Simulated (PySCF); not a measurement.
C2H11N2Si3 (SMILES [CH2][Si]1(C)N[SiH2][SiH2]N1) (doublet)

Input file:

```
{"job": {"kind": "epr", "basis": "pcH-1"}, "charge": 0, "multiplicity": 2}
C     -1.552071     1.073979     1.402301
Si    -0.771856     0.063321     0.056797
C     -2.087617    -0.722257    -1.058870
N      0.366526     1.007212    -0.868586
Si     2.084849     0.878805    -0.664929
Si     2.035030    -0.974663     0.684747
N      0.308315    -1.137541     0.714355
H     -2.615127     1.212090     1.493948
H     -0.966358     1.572131     2.155088
H     -2.723370    -1.392632    -0.490542
H     -2.724512     0.039572    -1.495456
H     -1.644363    -1.291184    -1.869132
H     -0.007398     1.735396    -1.453233
H      2.672626     0.771706    -2.010735
H      2.602604     2.132902    -0.085009
H      2.531217    -0.827036     2.066342
H      2.590115    -2.241990     0.179449
H     -0.107369    -1.893492     1.231809
```

Command:

```sh
OMP_NUM_THREADS=1 python probes_run.py task.json out
```

Geometry: GFN2-xTB.

The calculation used PySCF, UKS B3LYP, pcH-1 on C H N Si, non-relativistic, mean-field spin-orbit, GIAO.

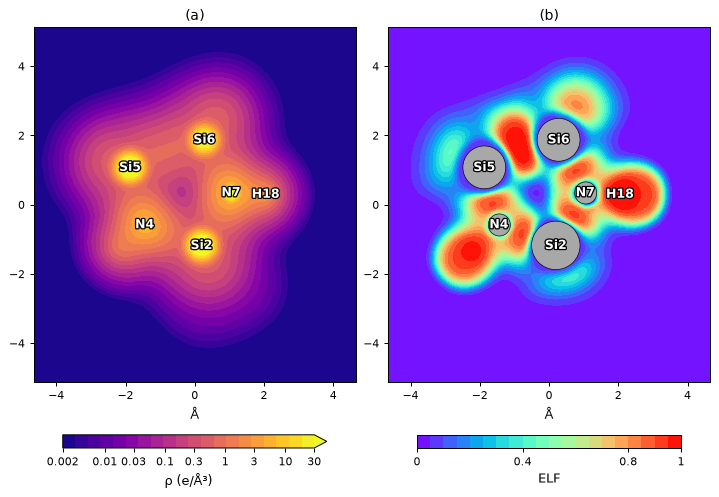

Figure 1. (a) electron density; (b) ELF on the plane of atoms Si2, N7 and H18. Grey discs cover the atomic cores in the ELF map.

> Read the bonding off the picture.

The plane passes through Si, N and H nuclei.
Si–N (1.73 Å): ρ is about 1 e/Å³ halfway; the ELF peaks at about 0.90 between the atoms, as expected for a polar covalent bond.
Si–Si (2.29 Å): the density is about 0.7 e/Å³ at the midpoint; the ELF peaks at about 1 between the atoms: a shared electron pair.
N–H (1.01 Å): ρ is about 2.8 e/Å³ halfway; the ELF climbs to about 1 towards the hydrogen, as it does in any bond to H: a covalent bond by its length.

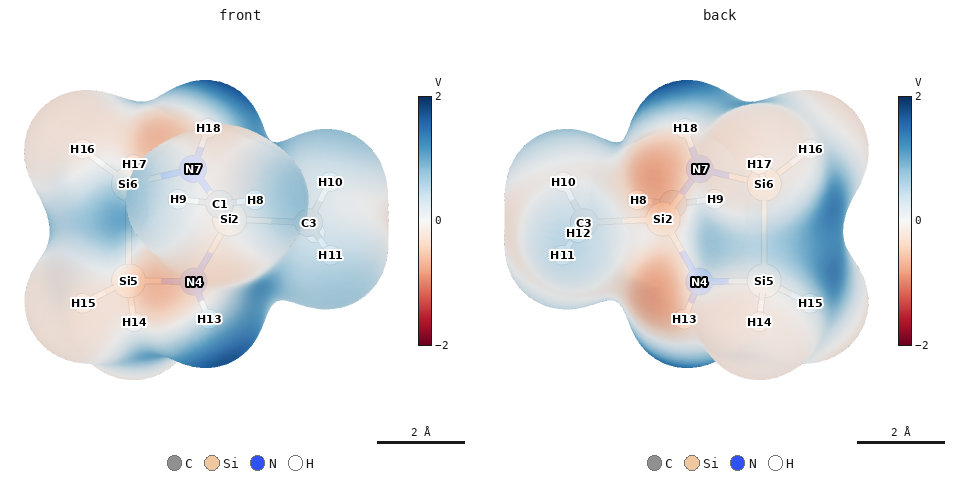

Figure 2. The molecular electrostatic potential painted on the density surface at 0.002 e/bohr³, seen from the front and from behind; red is negative and blue positive.

> Describe the electrostatic potential map.

The most negative region (about −0.8 V) lies over N4 and N7, the most positive (about +1.7 V) over H13 and H18.

Run time: the PySCF run behind this (18 atoms in its input) took 2.4 min on one thread of Arm Neoverse V2, with a peak memory of 1.1 GiB. The host was shared with other jobs, which can slow a run.
